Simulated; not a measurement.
# CH7NOSi: molecular dynamics (part 1 of 2)

System: CH7NOSi.
Method: RKS PBE/def2-SVP.

It belongs to a series of runs on one base structure; here: dynamics from the start. Figures and captions count atoms from 1; the log counts them from 0 in places.

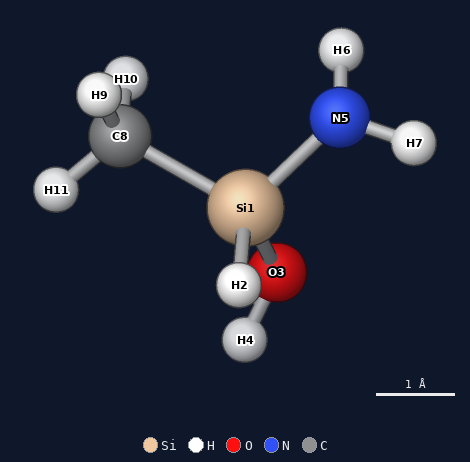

*The structure as given in the input (ball-and-stick view, seen at a tilt; atoms are numbered from 1 in the order of the input).*

Bond lengths as drawn: C–H 1.11 Å, C–Si 1.88 Å, H–N 1.02 Å, H–O 0.97 Å, H–Si 1.51 Å, N–Si 1.73 Å and O–Si 1.69 Å.

### Results in brief

| quantity | value |
| --- | --- |
| outcome | finished |
| mean temperature over the second half | 1558 K |
| trajectory | 150 steps, 75 fs |
| ensemble | nvt_langevin |
| temperature in the input | 1500.0 K |
| time step | 0.5 fs |
| potential energy (last step) | −12550.2989 eV |
| mean-field energy (last step) | −12550.2989 eV |
| largest force (length of the vector) (last step) | 3.456 eV/Å |
| hardware | 2 threads of Arm Neoverse V1, 24 GiB of memory available, shared host |
| wall time | 3.6 min (CPU time 7 min) |
| peak memory | 0.12 GiB |

### Notes

So short a trajectory is not equilibrated. The logged temperature at the start can lie below the typed one, since it is counted over all degrees of freedom.

### Input
```yaml
crystal:
  periodic: [false, false, false]
  atoms:
    - { symbol: Si, position_ang: [0.018403, -0.042948, -0.096876] }
    - { symbol: H, position_ang: [0.39789, -0.104036, 1.362689] }
    - { symbol: O, position_ang: [1.445208, 0.055029, -1.00567] }
    - { symbol: H, position_ang: [2.182645, -0.484072, -0.671943] }
    - { symbol: "N", position_ang: [-0.96571, 1.363393, -0.348349] }
    - { symbol: H, position_ang: [-1.498972, 1.421524, -1.220331] }
    - { symbol: H, position_ang: [-0.571899, 2.281798, -0.125583] }
    - { symbol: C, position_ang: [-1.000213, -1.544624, -0.594024] }
    - { symbol: H, position_ang: [-1.926742, -1.615675, 0.011175] }
    - { symbol: H, position_ang: [-1.287604, -1.489413, -1.664722] }
    - { symbol: H, position_ang: [-0.426404, -2.483576, -0.454665] }
basis:
  gaussian: { orbitals: def2-SVP }
hamiltonian:
  xc: pbe
md:
  timestep: 0.5
  n_steps: 150
  ensemble: nvt_langevin
  temperature: 1500.0
  initial_velocities: maxwell_boltzmann
  seed: 262718
  friction: 0.05
```

Launch command:
```bash
dft run input.yaml --threads 2 --pin off --max-ram 3072MiB --backend cpu --events-out ev --progress --plain --runs-dir out
```

### Output
```
Engine: dft, aarch64-unknown-linux-gnu
Functional definition: PBE
  parameter kappa = 0.804
  parameter beta = 0.06672455060314922
  exchange = pbe_x(kappa = kappa, mu = beta*pi^2/3)
  correlation = pbe_c(beta = beta)
1075 factors; their error is unknown
mean field evaluation 1: about -12535.7978 eV, gradient 9.0e1 eV
mean field evaluation 2: about -12497.1457 eV, gradient 1.5e2 eV
mean field evaluation 4: about -12551.8048 eV, gradient 1.2e1 eV
mean field evaluation 8: about -12552.1514 eV, gradient 2.1e-1 eV
mean field evaluation 16: about -12552.0921 eV, gradient 1.2e-4 eV
mean field -12552.09214848 eV, -461.2808783428 hartree, gradient 4.1e-5 eV, S^2 0.000000; 0 other end points of the search recorded, 0 dependent functions left out
the calculation of the forces begins
reference -12552.09218408 eV, -461.2808796513 hartree; 21, 21 occupied and 74, 74 virtual orbitals, 1075 factors
md step     0: t =     0.00 fs  T =  1363.6 K  F+E_penalty+E_count = -12552.09214848 eV  E_kin = 1.938900 eV  (27 SCF iters)
these checks for a lower state are left out or cut short: starts, cluster_reference, orbital_swaps, neighbouring_geometries, increment
1075 factors; their error is unknown
mean field -12552.06730456 eV, -461.2799653460 hartree, gradient 2.4e-5 eV, S^2 0.000000; 0 other end points of the search recorded, 0 dependent functions left out
the calculation of the forces begins
reference -12552.06734018 eV, -461.2799666550 hartree; 21, 21 occupied and 74, 74 virtual orbitals, 1075 factors
md step     1: t =     0.50 fs  T =  1324.1 K  F+E_penalty+E_count = -12552.06730456 eV  E_kin = 1.882648 eV  (30 SCF iters)
[... from here on the SCF iterations and repeated set-up lines of each step are left out, up to the last step ...]
md step     2: t =     1.00 fs  T =  1294.1 K  F+E_penalty+E_count = -12552.00623242 eV  E_kin = 1.840038 eV  (28 SCF iters)
md step     3: t =     1.50 fs  T =  1419.2 K  F+E_penalty+E_count = -12551.92631244 eV  E_kin = 2.017912 eV  (29 SCF iters)
md step     4: t =     2.00 fs  T =  1318.3 K  F+E_penalty+E_count = -12551.82541601 eV  E_kin = 1.874424 eV  (29 SCF iters)
md step     5: t =     2.50 fs  T =  1026.6 K  F+E_penalty+E_count = -12551.72499352 eV  E_kin = 1.459713 eV  (29 SCF iters)
md step     6: t =     3.00 fs  T =   876.1 K  F+E_penalty+E_count = -12551.64742427 eV  E_kin = 1.245659 eV  (29 SCF iters)
md step     7: t =     3.50 fs  T =   942.7 K  F+E_penalty+E_count = -12551.58668571 eV  E_kin = 1.340400 eV  (30 SCF iters)
md step     8: t =     4.00 fs  T =   947.1 K  F+E_penalty+E_count = -12551.53670224 eV  E_kin = 1.346681 eV  (30 SCF iters)
md step     9: t =     4.50 fs  T =   891.3 K  F+E_penalty+E_count = -12551.46764401 eV  E_kin = 1.267272 eV  (28 SCF iters)
md step    10: t =     5.00 fs  T =   759.7 K  F+E_penalty+E_count = -12551.35963940 eV  E_kin = 1.080167 eV  (29 SCF iters)
md step    11: t =     5.50 fs  T =   678.6 K  F+E_penalty+E_count = -12551.22282793 eV  E_kin = 0.964937 eV  (29 SCF iters)
md step    12: t =     6.00 fs  T =   488.1 K  F+E_penalty+E_count = -12551.09881478 eV  E_kin = 0.693941 eV  (30 SCF iters)
md step    13: t =     6.50 fs  T =   528.5 K  F+E_penalty+E_count = -12551.01371108 eV  E_kin = 0.751395 eV  (30 SCF iters)
md step    14: t =     7.00 fs  T =   637.9 K  F+E_penalty+E_count = -12550.99277611 eV  E_kin = 0.906947 eV  (29 SCF iters)
md step    15: t =     7.50 fs  T =   642.7 K  F+E_penalty+E_count = -12551.06370452 eV  E_kin = 0.913845 eV  (29 SCF iters)
md step    16: t =     8.00 fs  T =   767.2 K  F+E_penalty+E_count = -12551.16390114 eV  E_kin = 1.090903 eV  (29 SCF iters)
md step    17: t =     8.50 fs  T =   875.6 K  F+E_penalty+E_count = -12551.25616502 eV  E_kin = 1.244960 eV  (30 SCF iters)
md step    18: t =     9.00 fs  T =   921.7 K  F+E_penalty+E_count = -12551.32120174 eV  E_kin = 1.310471 eV  (28 SCF iters)
md step    19: t =     9.50 fs  T =   773.3 K  F+E_penalty+E_count = -12551.33247530 eV  E_kin = 1.099561 eV  (30 SCF iters)
md step    20: t =    10.00 fs  T =   885.1 K  F+E_penalty+E_count = -12551.31825222 eV  E_kin = 1.258441 eV  (30 SCF iters)
md step    21: t =    10.50 fs  T =   853.1 K  F+E_penalty+E_count = -12551.30132542 eV  E_kin = 1.213011 eV  (29 SCF iters)
md step    22: t =    11.00 fs  T =   847.6 K  F+E_penalty+E_count = -12551.26766108 eV  E_kin = 1.205229 eV  (29 SCF iters)
md step    23: t =    11.50 fs  T =   879.4 K  F+E_penalty+E_count = -12551.19607511 eV  E_kin = 1.250317 eV  (29 SCF iters)
md step    24: t =    12.00 fs  T =   756.1 K  F+E_penalty+E_count = -12551.13889358 eV  E_kin = 1.075069 eV  (29 SCF iters)
md step    25: t =    12.50 fs  T =   699.1 K  F+E_penalty+E_count = -12551.15776427 eV  E_kin = 0.994056 eV  (30 SCF iters)
md step    26: t =    13.00 fs  T =   876.7 K  F+E_penalty+E_count = -12551.26141053 eV  E_kin = 1.246495 eV  (30 SCF iters)
md step    27: t =    13.50 fs  T =   982.2 K  F+E_penalty+E_count = -12551.37618936 eV  E_kin = 1.396526 eV  (29 SCF iters)
md step    28: t =    14.00 fs  T =   952.9 K  F+E_penalty+E_count = -12551.45058224 eV  E_kin = 1.354943 eV  (29 SCF iters)
md step    29: t =    14.50 fs  T =   899.7 K  F+E_penalty+E_count = -12551.48015365 eV  E_kin = 1.279243 eV  (28 SCF iters)
md step    30: t =    15.00 fs  T =  1008.7 K  F+E_penalty+E_count = -12551.45827805 eV  E_kin = 1.434209 eV  (29 SCF iters)
md step    31: t =    15.50 fs  T =  1016.5 K  F+E_penalty+E_count = -12551.40857571 eV  E_kin = 1.445358 eV  (29 SCF iters)
md step    32: t =    16.00 fs  T =  1013.0 K  F+E_penalty+E_count = -12551.35353592 eV  E_kin = 1.440393 eV  (29 SCF iters)
md step    33: t =    16.50 fs  T =  1042.7 K  F+E_penalty+E_count = -12551.30926251 eV  E_kin = 1.482619 eV  (29 SCF iters)
md step    34: t =    17.00 fs  T =  1172.6 K  F+E_penalty+E_count = -12551.27760623 eV  E_kin = 1.667317 eV  (29 SCF iters)
md step    35: t =    17.50 fs  T =  1348.7 K  F+E_penalty+E_count = -12551.26304971 eV  E_kin = 1.917717 eV  (30 SCF iters)
md step    36: t =    18.00 fs  T =  1186.4 K  F+E_penalty+E_count = -12551.25824032 eV  E_kin = 1.686863 eV  (29 SCF iters)
md step    37: t =    18.50 fs  T =  1369.5 K  F+E_penalty+E_count = -12551.26019183 eV  E_kin = 1.947270 eV  (30 SCF iters)
md step    38: t =    19.00 fs  T =  1445.2 K  F+E_penalty+E_count = -12551.25402639 eV  E_kin = 2.054873 eV  (28 SCF iters)
md step    39: t =    19.50 fs  T =  1360.9 K  F+E_penalty+E_count = -12551.24761343 eV  E_kin = 1.935000 eV  (29 SCF iters)
md step    40: t =    20.00 fs  T =  1426.9 K  F+E_penalty+E_count = -12551.25910270 eV  E_kin = 2.028904 eV  (29 SCF iters)
md step    41: t =    20.50 fs  T =  1317.1 K  F+E_penalty+E_count = -12551.28582546 eV  E_kin = 1.872740 eV  (30 SCF iters)
md step    42: t =    21.00 fs  T =  1260.0 K  F+E_penalty+E_count = -12551.32415358 eV  E_kin = 1.791549 eV  (30 SCF iters)
md step    43: t =    21.50 fs  T =  1344.9 K  F+E_penalty+E_count = -12551.35340879 eV  E_kin = 1.912303 eV  (30 SCF iters)
md step    44: t =    22.00 fs  T =  1226.3 K  F+E_penalty+E_count = -12551.36526391 eV  E_kin = 1.743586 eV  (30 SCF iters)
md step    45: t =    22.50 fs  T =  1319.5 K  F+E_penalty+E_count = -12551.36701394 eV  E_kin = 1.876140 eV  (30 SCF iters)
md step    46: t =    23.00 fs  T =  1155.6 K  F+E_penalty+E_count = -12551.33577245 eV  E_kin = 1.643163 eV  (29 SCF iters)
md step    47: t =    23.50 fs  T =  1130.0 K  F+E_penalty+E_count = -12551.26027094 eV  E_kin = 1.606633 eV  (31 SCF iters)
md step    48: t =    24.00 fs  T =  1055.3 K  F+E_penalty+E_count = -12551.14778879 eV  E_kin = 1.500542 eV  (30 SCF iters)
md step    49: t =    24.50 fs  T =   985.3 K  F+E_penalty+E_count = -12551.00306920 eV  E_kin = 1.400986 eV  (29 SCF iters)
md step    50: t =    25.00 fs  T =   978.5 K  F+E_penalty+E_count = -12550.85372602 eV  E_kin = 1.391235 eV  (29 SCF iters)
md step    51: t =    25.50 fs  T =   990.4 K  F+E_penalty+E_count = -12550.75119288 eV  E_kin = 1.408203 eV  (28 SCF iters)
md step    52: t =    26.00 fs  T =   969.9 K  F+E_penalty+E_count = -12550.74930996 eV  E_kin = 1.379015 eV  (28 SCF iters)
md step    53: t =    26.50 fs  T =  1047.0 K  F+E_penalty+E_count = -12550.80075185 eV  E_kin = 1.488642 eV  (29 SCF iters)
md step    54: t =    27.00 fs  T =  1181.5 K  F+E_penalty+E_count = -12550.84519366 eV  E_kin = 1.679975 eV  (28 SCF iters)
md step    55: t =    27.50 fs  T =  1270.3 K  F+E_penalty+E_count = -12550.84665827 eV  E_kin = 1.806158 eV  (31 SCF iters)
md step    56: t =    28.00 fs  T =  1470.5 K  F+E_penalty+E_count = -12550.76704926 eV  E_kin = 2.090827 eV  (30 SCF iters)
md step    57: t =    28.50 fs  T =  1451.1 K  F+E_penalty+E_count = -12550.61967775 eV  E_kin = 2.063314 eV  (28 SCF iters)
md step    58: t =    29.00 fs  T =  1435.4 K  F+E_penalty+E_count = -12550.45759940 eV  E_kin = 2.040973 eV  (30 SCF iters)
md step    59: t =    29.50 fs  T =  1383.4 K  F+E_penalty+E_count = -12550.29984712 eV  E_kin = 1.966976 eV  (29 SCF iters)
md step    60: t =    30.00 fs  T =  1297.0 K  F+E_penalty+E_count = -12550.14306631 eV  E_kin = 1.844132 eV  (30 SCF iters)
md step    61: t =    30.50 fs  T =  1127.6 K  F+E_penalty+E_count = -12550.01393026 eV  E_kin = 1.603324 eV  (30 SCF iters)
md step    62: t =    31.00 fs  T =  1020.0 K  F+E_penalty+E_count = -12549.95075391 eV  E_kin = 1.450337 eV  (29 SCF iters)
md step    63: t =    31.50 fs  T =   996.5 K  F+E_penalty+E_count = -12549.99316228 eV  E_kin = 1.416922 eV  (30 SCF iters)
md step    64: t =    32.00 fs  T =  1138.8 K  F+E_penalty+E_count = -12550.11991754 eV  E_kin = 1.619145 eV  (30 SCF iters)
md step    65: t =    32.50 fs  T =  1281.9 K  F+E_penalty+E_count = -12550.26487551 eV  E_kin = 1.822634 eV  (29 SCF iters)
md step    66: t =    33.00 fs  T =  1550.8 K  F+E_penalty+E_count = -12550.40314516 eV  E_kin = 2.204957 eV  (30 SCF iters)
md step    67: t =    33.50 fs  T =  1709.8 K  F+E_penalty+E_count = -12550.52684532 eV  E_kin = 2.431111 eV  (29 SCF iters)
md step    68: t =    34.00 fs  T =  1810.5 K  F+E_penalty+E_count = -12550.60640077 eV  E_kin = 2.574225 eV  (29 SCF iters)
md step    69: t =    34.50 fs  T =  1825.4 K  F+E_penalty+E_count = -12550.60682709 eV  E_kin = 2.595464 eV  (28 SCF iters)
md step    70: t =    35.00 fs  T =  1674.2 K  F+E_penalty+E_count = -12550.52689773 eV  E_kin = 2.380443 eV  (29 SCF iters)
md step    71: t =    35.50 fs  T =  1332.8 K  F+E_penalty+E_count = -12550.42400555 eV  E_kin = 1.895071 eV  (29 SCF iters)
md step    72: t =    36.00 fs  T =  1250.2 K  F+E_penalty+E_count = -12550.36834178 eV  E_kin = 1.777629 eV  (28 SCF iters)
md step    73: t =    36.50 fs  T =  1350.6 K  F+E_penalty+E_count = -12550.40749355 eV  E_kin = 1.920390 eV  (29 SCF iters)
md step    74: t =    37.00 fs  T =  1360.7 K  F+E_penalty+E_count = -12550.54458512 eV  E_kin = 1.934754 eV  (30 SCF iters)
md step    75: t =    37.50 fs  T =  1445.8 K  F+E_penalty+E_count = -12550.67675914 eV  E_kin = 2.055783 eV  (30 SCF iters)
md step    76: t =    38.00 fs  T =  1637.4 K  F+E_penalty+E_count = -12550.72806271 eV  E_kin = 2.328166 eV  (30 SCF iters)
md step    77: t =    38.50 fs  T =  1690.8 K  F+E_penalty+E_count = -12550.68858448 eV  E_kin = 2.404123 eV  (27 SCF iters)
md step    78: t =    39.00 fs  T =  1691.3 K  F+E_penalty+E_count = -12550.57870516 eV  E_kin = 2.404789 eV  (30 SCF iters)
md step    79: t =    39.50 fs  T =  1655.6 K  F+E_penalty+E_count = -12550.44391456 eV  E_kin = 2.353997 eV  (30 SCF iters)
md step    80: t =    40.00 fs  T =  1805.4 K  F+E_penalty+E_count = -12550.32630154 eV  E_kin = 2.567036 eV  (30 SCF iters)
md step    81: t =    40.50 fs  T =  1730.1 K  F+E_penalty+E_count = -12550.24063189 eV  E_kin = 2.459974 eV  (29 SCF iters)
md step    82: t =    41.00 fs  T =  1603.3 K  F+E_penalty+E_count = -12550.20895631 eV  E_kin = 2.279728 eV  (30 SCF iters)
md step    83: t =    41.50 fs  T =  1629.1 K  F+E_penalty+E_count = -12550.24170924 eV  E_kin = 2.316282 eV  (30 SCF iters)
md step    84: t =    42.00 fs  T =  1612.6 K  F+E_penalty+E_count = -12550.32622554 eV  E_kin = 2.292928 eV  (30 SCF iters)
md step    85: t =    42.50 fs  T =  1593.2 K  F+E_penalty+E_count = -12550.44763163 eV  E_kin = 2.265344 eV  (30 SCF iters)
md step    86: t =    43.00 fs  T =  1735.4 K  F+E_penalty+E_count = -12550.57962831 eV  E_kin = 2.467480 eV  (29 SCF iters)
md step    87: t =    43.50 fs  T =  1647.6 K  F+E_penalty+E_count = -12550.69939029 eV  E_kin = 2.342647 eV  (30 SCF iters)
md step    88: t =    44.00 fs  T =  1732.9 K  F+E_penalty+E_count = -12550.77037003 eV  E_kin = 2.464006 eV  (29 SCF iters)
md step    89: t =    44.50 fs  T =  1662.8 K  F+E_penalty+E_count = -12550.75331449 eV  E_kin = 2.364269 eV  (29 SCF iters)
md step    90: t =    45.00 fs  T =  1720.9 K  F+E_penalty+E_count = -12550.63455214 eV  E_kin = 2.446881 eV  (29 SCF iters)
md step    91: t =    45.50 fs  T =  1675.2 K  F+E_penalty+E_count = -12550.44965269 eV  E_kin = 2.381931 eV  (28 SCF iters)
md step    92: t =    46.00 fs  T =  1696.3 K  F+E_penalty+E_count = -12550.30211736 eV  E_kin = 2.411846 eV  (28 SCF iters)
md step    93: t =    46.50 fs  T =  1609.4 K  F+E_penalty+E_count = -12550.24979154 eV  E_kin = 2.288317 eV  (29 SCF iters)
md step    94: t =    47.00 fs  T =  1904.4 K  F+E_penalty+E_count = -12550.38990497 eV  E_kin = 2.707832 eV  (30 SCF iters)
md step    95: t =    47.50 fs  T =  1950.5 K  F+E_penalty+E_count = -12550.66279891 eV  E_kin = 2.773373 eV  (30 SCF iters)
md step    96: t =    48.00 fs  T =  2023.3 K  F+E_penalty+E_count = -12550.87175095 eV  E_kin = 2.876900 eV  (29 SCF iters)
md step    97: t =    48.50 fs  T =  1924.9 K  F+E_penalty+E_count = -12550.94670462 eV  E_kin = 2.736906 eV  (30 SCF iters)
md step    98: t =    49.00 fs  T =  2121.7 K  F+E_penalty+E_count = -12550.90389454 eV  E_kin = 3.016824 eV  (30 SCF iters)
md step    99: t =    49.50 fs  T =  1920.5 K  F+E_penalty+E_count = -12550.78536873 eV  E_kin = 2.730653 eV  (30 SCF iters)
md step   100: t =    50.00 fs  T =  1697.3 K  F+E_penalty+E_count = -12550.64341795 eV  E_kin = 2.413340 eV  (29 SCF iters)
md step   101: t =    50.50 fs  T =  1406.3 K  F+E_penalty+E_count = -12550.52514899 eV  E_kin = 1.999595 eV  (30 SCF iters)
md step   102: t =    51.00 fs  T =  1296.3 K  F+E_penalty+E_count = -12550.44581908 eV  E_kin = 1.843166 eV  (31 SCF iters)
md step   103: t =    51.50 fs  T =  1497.0 K  F+E_penalty+E_count = -12550.39523192 eV  E_kin = 2.128559 eV  (31 SCF iters)
md step   104: t =    52.00 fs  T =  1558.6 K  F+E_penalty+E_count = -12550.35124113 eV  E_kin = 2.216043 eV  (31 SCF iters)
md step   105: t =    52.50 fs  T =  1467.2 K  F+E_penalty+E_count = -12550.29382329 eV  E_kin = 2.086173 eV  (30 SCF iters)
md step   106: t =    53.00 fs  T =  1416.2 K  F+E_penalty+E_count = -12550.25641620 eV  E_kin = 2.013682 eV  (31 SCF iters)
md step   107: t =    53.50 fs  T =  1384.2 K  F+E_penalty+E_count = -12550.22661928 eV  E_kin = 1.968187 eV  (31 SCF iters)
md step   108: t =    54.00 fs  T =  1295.8 K  F+E_penalty+E_count = -12550.18901389 eV  E_kin = 1.842458 eV  (30 SCF iters)
md step   109: t =    54.50 fs  T =  1336.1 K  F+E_penalty+E_count = -12550.15862514 eV  E_kin = 1.899745 eV  (30 SCF iters)
md step   110: t =    55.00 fs  T =  1447.5 K  F+E_penalty+E_count = -12550.10600805 eV  E_kin = 2.058116 eV  (30 SCF iters)
md step   111: t =    55.50 fs  T =  1365.4 K  F+E_penalty+E_count = -12550.00887002 eV  E_kin = 1.941395 eV  (30 SCF iters)
md step   112: t =    56.00 fs  T =  1128.3 K  F+E_penalty+E_count = -12549.89568172 eV  E_kin = 1.604319 eV  (30 SCF iters)
md step   113: t =    56.50 fs  T =   900.3 K  F+E_penalty+E_count = -12549.81008627 eV  E_kin = 1.280050 eV  (30 SCF iters)
md step   114: t =    57.00 fs  T =  1005.9 K  F+E_penalty+E_count = -12549.78256920 eV  E_kin = 1.430279 eV  (29 SCF iters)
md step   115: t =    57.50 fs  T =  1207.8 K  F+E_penalty+E_count = -12549.83534061 eV  E_kin = 1.717303 eV  (30 SCF iters)
md step   116: t =    58.00 fs  T =  1156.7 K  F+E_penalty+E_count = -12549.96057116 eV  E_kin = 1.644720 eV  (29 SCF iters)
md step   117: t =    58.50 fs  T =  1295.1 K  F+E_penalty+E_count = -12550.13246842 eV  E_kin = 1.841418 eV  (30 SCF iters)
md step   118: t =    59.00 fs  T =  1429.5 K  F+E_penalty+E_count = -12550.31270313 eV  E_kin = 2.032589 eV  (30 SCF iters)
md step   119: t =    59.50 fs  T =  1597.6 K  F+E_penalty+E_count = -12550.46675104 eV  E_kin = 2.271554 eV  (30 SCF iters)
md step   120: t =    60.00 fs  T =  1905.0 K  F+E_penalty+E_count = -12550.56622826 eV  E_kin = 2.708666 eV  (30 SCF iters)
md step   121: t =    60.50 fs  T =  1829.8 K  F+E_penalty+E_count = -12550.56283601 eV  E_kin = 2.601713 eV  (30 SCF iters)
md step   122: t =    61.00 fs  T =  1974.9 K  F+E_penalty+E_count = -12550.45216213 eV  E_kin = 2.808053 eV  (29 SCF iters)
md step   123: t =    61.50 fs  T =  1787.3 K  F+E_penalty+E_count = -12550.31700647 eV  E_kin = 2.541253 eV  (30 SCF iters)
md step   124: t =    62.00 fs  T =  1714.3 K  F+E_penalty+E_count = -12550.24102668 eV  E_kin = 2.437560 eV  (30 SCF iters)
md step   125: t =    62.50 fs  T =  1510.1 K  F+E_penalty+E_count = -12550.21875964 eV  E_kin = 2.147115 eV  (30 SCF iters)
md step   126: t =    63.00 fs  T =  1426.4 K  F+E_penalty+E_count = -12550.20236290 eV  E_kin = 2.028130 eV  (31 SCF iters)
md step   127: t =    63.50 fs  T =  1213.9 K  F+E_penalty+E_count = -12550.20393343 eV  E_kin = 1.726055 eV  (31 SCF iters)
md step   128: t =    64.00 fs  T =  1304.8 K  F+E_penalty+E_count = -12550.27483270 eV  E_kin = 1.855287 eV  (31 SCF iters)
md step   129: t =    64.50 fs  T =  1137.0 K  F+E_penalty+E_count = -12550.38836056 eV  E_kin = 1.616591 eV  (30 SCF iters)
md step   130: t =    65.00 fs  T =  1446.1 K  F+E_penalty+E_count = -12550.49944680 eV  E_kin = 2.056190 eV  (30 SCF iters)
md step   131: t =    65.50 fs  T =  1694.3 K  F+E_penalty+E_count = -12550.60211216 eV  E_kin = 2.409065 eV  (29 SCF iters)
md step   132: t =    66.00 fs  T =  1606.5 K  F+E_penalty+E_count = -12550.68448171 eV  E_kin = 2.284204 eV  (30 SCF iters)
md step   133: t =    66.50 fs  T =  1764.1 K  F+E_penalty+E_count = -12550.70999872 eV  E_kin = 2.508352 eV  (30 SCF iters)
md step   134: t =    67.00 fs  T =  1592.1 K  F+E_penalty+E_count = -12550.62507523 eV  E_kin = 2.263685 eV  (30 SCF iters)
md step   135: t =    67.50 fs  T =  1259.0 K  F+E_penalty+E_count = -12550.46096025 eV  E_kin = 1.790163 eV  (30 SCF iters)
md step   136: t =    68.00 fs  T =  1135.0 K  F+E_penalty+E_count = -12550.33341034 eV  E_kin = 1.613854 eV  (29 SCF iters)
md step   137: t =    68.50 fs  T =  1132.8 K  F+E_penalty+E_count = -12550.28775541 eV  E_kin = 1.610660 eV  (30 SCF iters)
md step   138: t =    69.00 fs  T =  1280.2 K  F+E_penalty+E_count = -12550.31995853 eV  E_kin = 1.820235 eV  (30 SCF iters)
md step   139: t =    69.50 fs  T =  1476.8 K  F+E_penalty+E_count = -12550.46747096 eV  E_kin = 2.099833 eV  (30 SCF iters)
md step   140: t =    70.00 fs  T =  1494.4 K  F+E_penalty+E_count = -12550.63054098 eV  E_kin = 2.124857 eV  (30 SCF iters)
md step   141: t =    70.50 fs  T =  1557.4 K  F+E_penalty+E_count = -12550.74681283 eV  E_kin = 2.214389 eV  (30 SCF iters)
md step   142: t =    71.00 fs  T =  1572.7 K  F+E_penalty+E_count = -12550.79890436 eV  E_kin = 2.236125 eV  (30 SCF iters)
md step   143: t =    71.50 fs  T =  1617.7 K  F+E_penalty+E_count = -12550.77805652 eV  E_kin = 2.300143 eV  (30 SCF iters)
```
